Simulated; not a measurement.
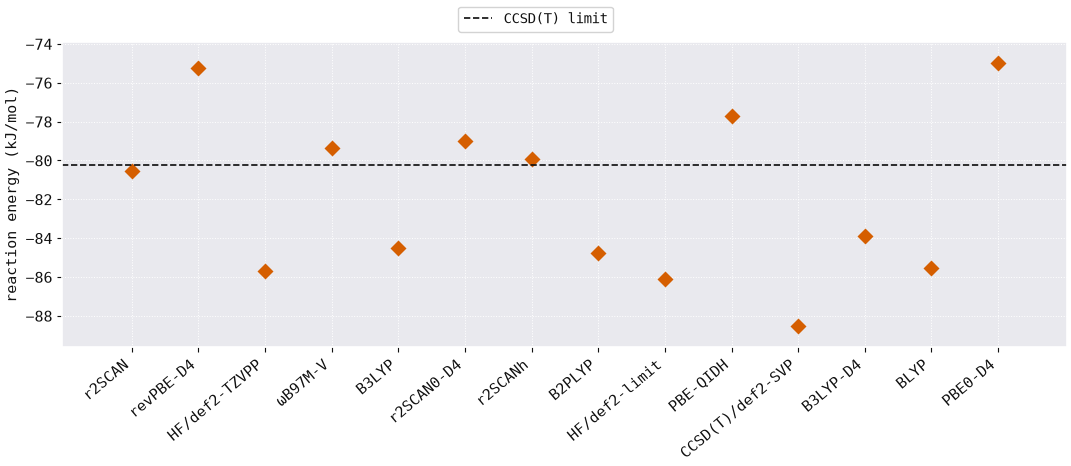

Electronic reaction energy of CH₆AlBO (OB[CH2][AlH2]) + CH₅N (CN) → CH₆AlN (C[NH][AlH2]) + CH₅BO (CBO) (SMILES in brackets) at several levels (functionals in def2-TZVPP unless a basis is named), isolated molecules at PBE0-D4 triple-zeta geometries, minima by their frequencies, no zero-point or thermal terms. The line is frozen-core CCSD(T) at the basis limit (MP2 extrapolated from triple and quadruple zeta, plus CCSD(T) less MP2 in a smaller set). B2PLYP and PBE-QIDH hold a correlation term that converges slowly with the basis, so part of the distance to the limit is basis error. No dispersion term is added to r2SCAN, B3LYP, r2SCANh, B2PLYP, PBE-QIDH and BLYP. The distance of CCSD(T)/def2-SVP to the limit includes basis error.

Which level comes closest to the line (CCSD(T) limit), and which misses most?

Answer. Closest r2SCAN (−80.5 kJ/mol) and r2SCANh (−79.9 kJ/mol), against −80.2 kJ/mol; farthest CCSD(T)/def2-SVP (−88.5 kJ/mol).

What range do the values span, the line included?

Answer. From −88.5 kJ/mol (CCSD(T)/def2-SVP) to −75.0 kJ/mol (PBE0-D4).

Note: one conformer of each flexible molecule.
